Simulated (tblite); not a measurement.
**Energy and gradient calculation of CH5BN2**

- system: CH5BN2, multiplicity 3
- method: GFN2-xTB, R-SCC (tblite 0.8.0)

The geometry is that of the parent species in another charge or spin state. The geometry comes from this level: GFN2-xTB.

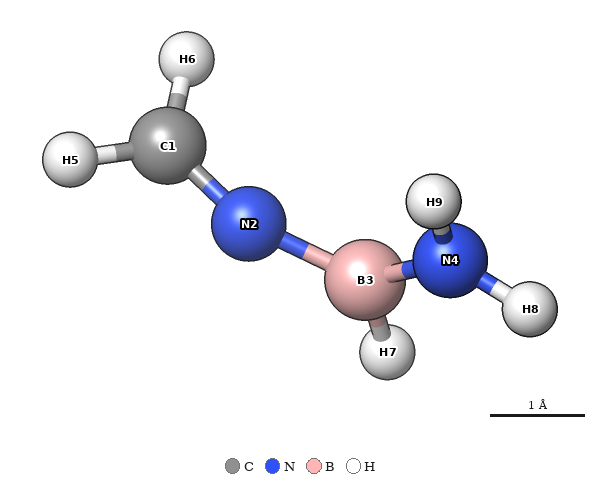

Fig. 1: The structure (ball-and-stick view, seen at an oblique angle; atoms are numbered from 1 in the order of the input). Bond lengths as drawn: B–H 1.17 Å, B–N 1.38 to 1.40 Å, C–H 1.09 to 1.10 Å, C–N 1.24 Å and H–N 1.00 Å.

Input (job.py):
```python
import json
import numpy as np
from tblite.interface import Calculator
from tblite.interface import symbols_to_numbers

geometry = """
C     -1.776910     0.146640     0.479120
N     -0.703330     0.219900    -0.130000
B      0.639980     0.456490    -0.322650
N      1.578080    -0.585530    -0.290020
H     -2.706170    -0.074170    -0.049090
H     -1.871670     0.295310     1.561280
H      0.965800     1.544630    -0.617590
H      2.536900    -0.467500    -0.558310
H      1.337310    -1.535780    -0.072730
"""
lines = [l.split() for l in geometry.strip().splitlines()]
symbols = [l[0] for l in lines]
numbers = np.array(symbols_to_numbers(symbols))
positions = np.array([l[1:4] for l in lines], float) / 0.529177210903

tb = Calculator("GFN2-xTB", numbers, positions, charge=0, uhf=2)
tb.set("accuracy", 0.1)
wfn = tb.singlepoint()

print(f"Total energy: {wfn.get('energy') * 627.5095:.8f} kcal/mol")
eps = np.atleast_2d(wfn.get("orbital-energies")) * 27.211386
occ = np.atleast_2d(wfn.get("orbital-occupations"))
filled = occ.sum(axis=0) if eps.shape[0] == 1 else occ[0]
homo = np.nonzero(filled > 0.5)[0].max()
print(f"HOMO {eps[0, homo]:.4f} eV")
if homo + 1 < eps.shape[1]:
    print(f"LUMO {eps[0, homo + 1]:.4f} eV, gap {eps[0, homo + 1] - eps[0, homo]:.4f} eV")
mu = wfn.get("dipole") * 2.541746
print(f"|mu|: {np.linalg.norm(mu):.4f} D, components " + " ".join(f"{c:.4f}" for c in mu))
q = wfn.get("charges")
g = wfn.get("gradient")
print("atom     charge      dE/dx        dE/dy        dE/dz   (Eh/bohr)")
for i, s in enumerate(symbols):
    print(f"{s:<2}{i + 1:<3} {q[i]:9.4f} {g[i, 0]:12.7f} {g[i, 1]:12.7f} {g[i, 2]:12.7f}")
print(f"gradient norm {np.linalg.norm(g):.6f} Eh/bohr")
out = {k: np.asarray(wfn.get(k)).tolist() for k in ("energy", "gradient", "charges", "dipole", "orbital-energies", "orbital-occupations")}
out.update(symbols=symbols, positions=(positions * 0.529177210903).tolist())
json.dump(out, open("results.json", "w"))
```

Machine: 1 thread of Intel Xeon @ 2.70GHz, 189 GiB of memory available, shared host.

Run as:
```bash
python job.py
```

Log:
```
------------------------------------------------------------
  cycle        total energy    energy error   density error
------------------------------------------------------------
      1     -11.52153379737  -1.1703582E+01   2.5787785E-01
      2     -11.61485601591  -9.3322219E-02   1.5142724E-01
      3     -11.61282057864   2.0354373E-03   7.3683342E-02
      4     -11.62672055628  -1.3899978E-02   2.4564870E-02
      5     -11.63074043520  -4.0198789E-03   1.3220784E-02
      6     -11.63102842510  -2.8798990E-04   4.2190315E-03
      7     -11.63114160018  -1.1317508E-04   1.0279279E-03
      8     -11.63114748789  -5.8877021E-06   4.4249456E-04
      9     -11.63114868714  -1.1992569E-06   1.4370444E-04
     10     -11.63114882826  -1.4111313E-07   2.4495235E-05
     11     -11.63114882885  -5.8999738E-10   9.3956761E-06
     12     -11.63114882940  -5.5390537E-10   2.0565576E-06
     13     -11.63114882942  -2.0111912E-11   2.6333938E-07
------------------------------------------------------------

 total:                                   0.004 sec
Total energy: -7298.65638637 kcal/mol
HOMO -5.1120 eV
LUMO -3.6985 eV, gap 1.4135 eV
|mu|: 2.1709 D, components 1.3224 -1.6711 0.4142
atom     charge      dE/dx        dE/dy        dE/dz   (Eh/bohr)
C 1     -0.1215    0.1202348    0.0104222   -0.0620697
N 2     -0.1818   -0.1084824   -0.0029667    0.0492255
B 3      0.2717    0.0026194   -0.0053654    0.0089611
N 4     -0.3113    0.0005976   -0.0001297    0.0014670
H 5      0.0627   -0.0038570   -0.0013230   -0.0045942
H 6      0.0667   -0.0001791    0.0004085    0.0078201
H 7     -0.1139   -0.0082600   -0.0030277    0.0009552
H 8      0.1617   -0.0039718   -0.0004268   -0.0018786
H 9      0.1657    0.0012987    0.0024087    0.0001136
gradient norm 0.181496 Eh/bohr
```

Key numbers:

```json
{"quantity": "outcome", "value": "converged"}
{"quantity": "total energy", "value": "−11.631149 hartree"}
{"quantity": "basis functions", "value": "21"}
{"quantity": "largest force", "value": "6.979 eV/Å"}
{"quantity": "dipole moment", "value": "2.17 D"}
{"quantity": "peak memory", "value": "0.067 GiB"}
```

Notes:

The record of the run, not the program, notes: no spin polarisation.

The tblite run behind this (9 atoms in its input) needed 0.16 s of wall time on one thread of Intel Xeon at 2.7 GHz. The machine was shared with other jobs.
